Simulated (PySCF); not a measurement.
BN (charge +1): geometry relaxation

- system: BN (boron nitride), charge +1, multiplicity 2
- method: PBE0/def2-TZVP, UKS (PySCF 2.14.0)

The atoms were displaced at random from an optimised geometry. The geometry is that of the parent species in another charge or spin state. Figures and captions count atoms from 1; the log counts them from 0 in places.

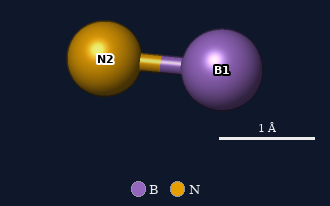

The input geometry (ball-and-stick view, seen at a tilt; atoms are numbered from 1 in the order of the input).

Summary

```json
{"quantity": "outcome", "value": "converged"}
{"quantity": "total energy", "value": "−78.914834 hartree"}
{"quantity": "basis functions", "value": "62"}
{"quantity": "⟨S²⟩", "value": "1.757"}
{"quantity": "zero-point energy", "value": "0.002697 hartree"}
{"quantity": "wavenumbers, lowest and highest", "value": "1184 cm⁻¹"}
{"quantity": "hardware", "value": "1 thread of Arm Neoverse V1, 24 GiB of memory available, shared host"}
{"quantity": "wall time", "value": "2.1 min"}
{"quantity": "peak memory", "value": "0.91 GiB"}
```

Notes

The record of the run, not the program, notes: dipole of an ion depends on the origin; spin contamination. ⟨S²⟩ is 1.76 against 0.75 for a pure state: the solution is spin-contaminated.

Input file (job.py)
```python
from pyscf import gto, dft, symm
from pyscf.hessian import thermo
from pyscf.geomopt.geometric_solver import kernel as optimise

system = gto.Mole()
system.atom = '''
B      0.013710     0.060808     0.036343
N      0.061524     0.009655     2.412266
'''
system.max_memory = 1860
system.unit = 'bohr'
system.verbose = 3
system.spin = 1
system.charge = 1
system.basis = 'def2-tzvp'
system.build()

mf = dft.UKS(system, xc='pbe0')
mf.grids.level = 4
mf.conv_tol = 1e-10
mf = mf.newton()
converged, mol_eq = optimise(mf, maxsteps=80)
print('converged:', converged)
print(mol_eq.tostring())

mf.reset(mol_eq)
system = mol_eq
mf.kernel()
etot = mf.e_tot
print('E(%s) = %.9f' % ('PBE0', etot))
hess = mf.Hessian().kernel()
modes = thermo.harmonic_analysis(system, hess)
thermo.dump_normal_mode(system, modes)
symm.geom.TOLERANCE = 1e-3  # for the symmetry number
th = thermo.thermo(mf, modes['freq_au'], 298.15, 101325)
thermo.dump_thermo(system, th)
```

Launched with:
```bash
OMP_NUM_THREADS=1 python job.py
```

Log
```
#|     Arguments passed to driver run_optimizer():      |#
customengine              <pyscf.geomopt.geometric_solver.PySCFEngine object>
maxiter                   80
----------------------------------------------------------
Custom engine selected.
Bonds will be generated from interatomic distances less than 1.20 times sum of covalent radii
6 internal coordinates being used (instead of 6 Cartesians)
Internal coordinate system (atoms numbered from 1):
Distance 1-2
Translation-X 1-2
Translation-Y 1-2
Translation-Z 1-2
Rotation-A 1-2
Rotation-B 1-2
Rotation-C 1-2
<class 'geometric.internal.Distance'> : 1
<class 'geometric.internal.TranslationX'> : 1
<class 'geometric.internal.TranslationY'> : 1
<class 'geometric.internal.TranslationZ'> : 1
<class 'geometric.internal.RotationA'> : 1
<class 'geometric.internal.RotationB'> : 1
<class 'geometric.internal.RotationC'> : 1
> ===== Optimization Info: ====
> Job type: Energy minimization
> Maximum number of optimization cycles: 80
> Initial / maximum trust radius (Angstrom): 0.100 / 0.300
> Convergence Criteria:
> Will converge when all 5 criteria are reached:
>  |Delta-E| < 1.00e-06
>  RMS-Grad  < 3.00e-04
>  Max-Grad  < 4.50e-04
>  RMS-Disp  < 1.20e-03
>  Max-Disp  < 1.80e-03
> === End Optimization Info ===

Geometry optimization cycle 1
Cartesian coordinates (Angstrom)
 Atom        New coordinates             dX        dY        dZ
   B   0.007255   0.032178   0.019232   -0.000000  0.000000 -0.000000
   N   0.032557   0.005109   1.276516    0.000000  0.000000  0.000000

WARN: HOMO -0.337796281084007 >= LUMO -0.33779628108401

converged SCF energy = -78.8878764011559  <S^2> = 1.5324407  2S+1 = 2.6701616
--------------- SecondOrderUKS_Scanner gradients ---------------
         x                y                z
0 B     0.0031015172    -0.0033178376     0.1541110182
1 N    -0.0031014752     0.0033176129    -0.1541117222
----------------------------------------------
cycle 1: E = -78.8878764012  dE = -78.8879  norm(grad) = 0.218041
Step    0 : Gradient = 1.542e-01/1.542e-01 (rms/max) Energy = -78.8878764012
Hessian Eigenvalues: 5.00000e-02 5.00000e-02 5.00000e-02 ... 5.00000e-02 5.00000e-02 8.04095e-01

Geometry optimization cycle 2
Cartesian coordinates (Angstrom)
 Atom        New coordinates             dX        dY        dZ
   B   0.006232   0.033266  -0.031471   -0.001023  0.001088 -0.050703
   N   0.033579   0.004026   1.327234    0.001022 -0.001084  0.050718
converged SCF energy = -78.9101323834031  <S^2> = 1.7553835  2S+1 = 2.8322313
--------------- SecondOrderUKS_Scanner gradients ---------------
         x                y                z
0 B     0.0013227836    -0.0014143538     0.0657190571
1 N    -0.0013222580     0.0014137676    -0.0657169497
----------------------------------------------
cycle 2: E = -78.9101323834  dE = -0.022256  norm(grad) = 0.0929796
Step    1 : Displace = 5.073e-02/5.073e-02 (rms/max) Trust = 1.000e-01 (=) Grad = 6.575e-02/6.575e-02 (rms/max) E (change) = -78.9101323834 (-2.226e-02) Quality = 1.506
Hessian Eigenvalues: 5.00000e-02 5.00000e-02 5.00000e-02 ... 5.00000e-02 5.00000e-02 4.61203e-01

Geometry optimization cycle 3
Cartesian coordinates (Angstrom)
 Atom        New coordinates             dX        dY        dZ
   B   0.005475   0.034076  -0.069213   -0.000757  0.000810 -0.037741
   N   0.034317   0.003238   1.364898    0.000737 -0.000788  0.037664
converged SCF energy = -78.9148050210482  <S^2> = 1.7566463  2S+1 = 2.8331229
--------------- SecondOrderUKS_Scanner gradients ---------------
         x                y                z
0 B     0.0000890672    -0.0000952305     0.0044259799
1 N    -0.0000884783     0.0000945843    -0.0044244073
----------------------------------------------
cycle 3: E = -78.914805021  dE = -0.00467264  norm(grad) = 0.00626087
Step    2 : Displace = 3.772e-02/3.772e-02 (rms/max) Trust = 1.414e-01 (+) Grad = 4.427e-03/4.428e-03 (rms/max) E (change) = -78.9148050210 (-4.673e-03) Quality = 0.997
Hessian Eigenvalues: 5.00000e-02 5.00000e-02 5.00000e-02 ... 5.00000e-02 5.00000e-02 4.30148e-01

Geometry optimization cycle 4
Cartesian coordinates (Angstrom)
 Atom        New coordinates             dX        dY        dZ
   B   0.005421   0.034134  -0.071954   -0.000054  0.000058 -0.002741
   N   0.034357   0.003195   1.367601    0.000040 -0.000042  0.002703
converged SCF energy = -78.9148328662511  <S^2> = 1.7567519  2S+1 = 2.8331974
--------------- SecondOrderUKS_Scanner gradients ---------------
         x                y                z
0 B     0.0000202157    -0.0000216127     0.0010026270
1 N    -0.0000196323     0.0000209718    -0.0010011968
----------------------------------------------
cycle 4: E = -78.9148328663  dE = -2.78452e-05  norm(grad) = 0.00141752
Step    3 : Displace = 2.723e-03/2.723e-03 (rms/max) Trust = 2.000e-01 (+) Grad = 1.002e-03/1.003e-03 (rms/max) E (change) = -78.9148328663 (-2.785e-05) Quality = 1.222
Hessian Eigenvalues: 4.99998e-02 5.00000e-02 5.00000e-02 ... 5.00000e-02 5.00000e-02 3.32759e-01

Geometry optimization cycle 5
Cartesian coordinates (Angstrom)
 Atom        New coordinates             dX        dY        dZ
   B   0.005405   0.034150  -0.072771   -0.000016  0.000016 -0.000817
   N   0.034356   0.003197   1.368378   -0.000001  0.000002  0.000777
converged SCF energy = -78.9148344089766  <S^2> = 1.756783  2S+1 = 2.8332194
--------------- SecondOrderUKS_Scanner gradients ---------------
         x                y                z
0 B     0.0000005461    -0.0000005828     0.0000234388
1 N     0.0000000391    -0.0000000600    -0.0000220601
----------------------------------------------
cycle 5: E = -78.914834409  dE = -1.54273e-06  norm(grad) = 3.21973e-05
Step    4 : Displace = 7.970e-04/7.970e-04 (rms/max) Trust = 2.828e-01 (+) Grad = 2.277e-05/2.345e-05 (rms/max) E (change) = -78.9148344090 (-1.543e-06) Quality = 1.022
Hessian Eigenvalues: 4.99965e-02 5.00000e-02 5.00000e-02 ... 5.00000e-02 5.00000e-02 3.25218e-01

Geometry optimization cycle 6
Cartesian coordinates (Angstrom)
 Atom        New coordinates             dX        dY        dZ
   B   0.005405   0.034151  -0.072805   -0.000000  0.000000 -0.000034
   N   0.034344   0.003210   1.368382   -0.000012  0.000014  0.000004
converged SCF energy = -78.9148344097816  <S^2> = 1.7567837  2S+1 = 2.8332199
--------------- SecondOrderUKS_Scanner gradients ---------------
         x                y                z
0 B     0.0000003270    -0.0000003605     0.0000001327
1 N     0.0000002581    -0.0000002822     0.0000012446
----------------------------------------------
cycle 6: E = -78.9148344098  dE = -8.04931e-10  norm(grad) = 1.39635e-06
```

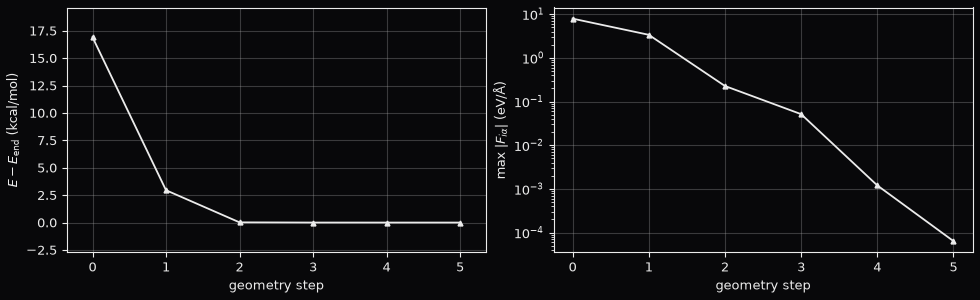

Progress of the relaxation, step by step (steps are counted from 0).

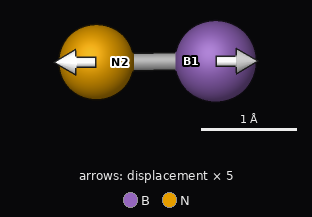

The starting structure with the displacements as white arrows, magnified 5 times (ball-and-stick view, seen on its broad side). The two geometries are laid on each other by the best rigid fit. Over 5 geometry steps the energy falls by 16.9 kcal/mol. Largest force component: 7.9 eV/Å at the start, under 0.0001 eV/Å at the end. The largest moves after the best rigid fit, 0.092 Å, are those of B1 and N2. Largest moves by element: B 0.092 Å, N 0.092 Å. Distances before and after: B1–N2 1.258 → 1.442 Å. (Atoms are counted from 1 in the order of the input.)

```
Step    5 : Displace = 1.853e-05/1.853e-05 (rms/max) Trust = 3.000e-01 (+) Grad = 9.874e-07/1.302e-06 (rms/max) E (change) = -78.9148344098 (-8.049e-10) Quality = 0.970
Hessian Eigenvalues: 4.99965e-02 5.00000e-02 5.00000e-02 ... 5.00000e-02 5.00000e-02 3.25218e-01
Converged! =D

converged: True
B           0.00540495        0.03415068       -0.07280509
N           0.03434375        0.00321050        1.36838158

WARN: HOMO -0.286673135307435 >= LUMO -0.286673135307436

converged SCF energy = -78.9148344097826  <S^2> = 1.7567839  2S+1 = 2.83322
E(PBE0) = -78.914834410
Mode                                 0
Irrep
Freq [cm^-1]                     1183.9200
Reduced mass [au]                  12.0034
Force const [Dyne/A]                9.9128
Char temp [K]                    1703.3973
Normal mode                   x     y     z
       0   B                 0.00 -0.00  0.23
       1   N                -0.00  0.00 -0.18
temperature 298.1500 [K]
pressure 101325.00 [Pa]
Rotational constants [GHz] inf 39.84557 39.84557
Symmetry number 1
Zero-point energy (ZPE) 0.00270 [Eh]   7081.414 [J/mol]
                           tot       elec      trans        rot        vib
Entropy [J/mol/K]       205.044      5.763    148.799     50.297      0.185
Cv [J/mol/K]             21.688      0.000     12.472      8.314      0.902
Cp [J/mol/K]             30.003      0.000     20.786      8.314      0.902
Internal energy [J/mol]                      3718.434   2478.956   7128.335
Internal energy [Eh]   -78.90976  -78.91483
Enthalpy [J/mol]                             6197.391   2478.956   7128.335
Enthalpy [Eh]          -78.90881
Gibbs free energy [J/mol]                  -38167.036 -12516.986   7073.215
Gibbs free energy [Eh] -78.93210
```

Trajectory as extended XYZ (Å, eV, eV/Å), 6 frames, from step=0 to step=5
```
2
Properties=species:S:1:pos:R:3:forces:R:3 step=0 energy=-2146.64847
B     0.0073    0.0322    0.0192   -0.1595   0.1706  -7.9247
N     0.0326    0.0051    1.2765    0.1595  -0.1706   7.9247
2
Properties=species:S:1:pos:R:3:forces:R:3 step=1 energy=-2147.25409
B     0.0062    0.0333   -0.0315   -0.0680   0.0727  -3.3794
N     0.0336    0.0040    1.3272    0.0680  -0.0727   3.3793
2
Properties=species:S:1:pos:R:3:forces:R:3 step=2 energy=-2147.38124
B     0.0055    0.0341   -0.0692   -0.0046   0.0049  -0.2276
N     0.0343    0.0032    1.3649    0.0046  -0.0049   0.2275
2
Properties=species:S:1:pos:R:3:forces:R:3 step=3 energy=-2147.38200
B     0.0054    0.0341   -0.0720   -0.0010   0.0011  -0.0516
N     0.0344    0.0032    1.3676    0.0010  -0.0011   0.0515
2
Properties=species:S:1:pos:R:3:forces:R:3 step=4 energy=-2147.38204
B     0.0054    0.0341   -0.0728    0.0000   0.0000  -0.0012
N     0.0344    0.0032    1.3684    0.0000   0.0000   0.0011
2
Properties=species:S:1:pos:R:3:forces:R:3 step=5 energy=-2147.38204
B     0.0054    0.0342   -0.0728    0.0000   0.0000   0.0000
N     0.0343    0.0032    1.3684    0.0000   0.0000  -0.0001
```
